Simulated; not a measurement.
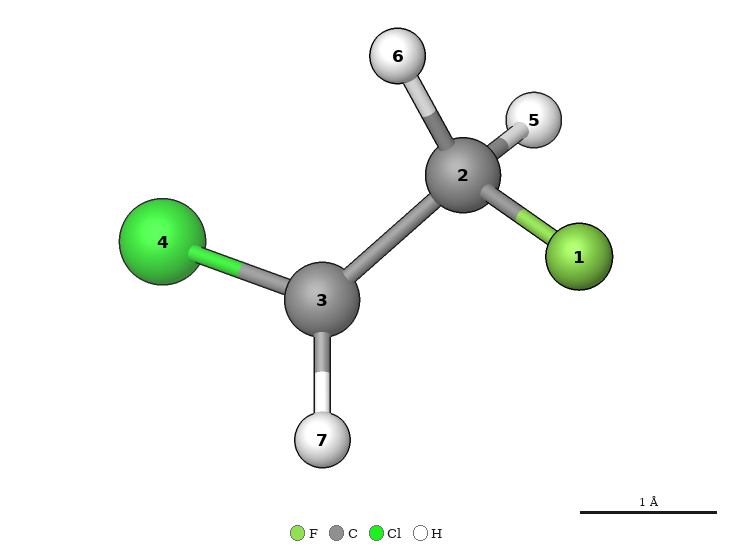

The view is orthographic, and the bar gives the scale. Charge +1, singlet. The geometry was computed by an optimisation with PBE0-D4/def2-TZVP. No frequency run is at hand to confirm it as a minimum.

Give an XYZ file in the frame of the picture: x to the right, y up, z towards the viewer, origin at the mean of the atomic positions.

```xyz
7
C2H3ClF
F    1.34  -0.22   1.06
C    0.48   0.38   0.22
C   -0.55  -0.54  -0.22
Cl  -1.73  -0.11  -1.23
H    1.01   0.79  -0.67
H    0.00   1.26   0.70
H   -0.55  -1.57   0.14
```

Time and hardware: the PBE0-D4/def2-TZVP relaxation behind this (7 atoms in its input) took 27 s of wall time on 2 threads of Arm Neoverse V1. The host was shared with other jobs. The program was a development build.
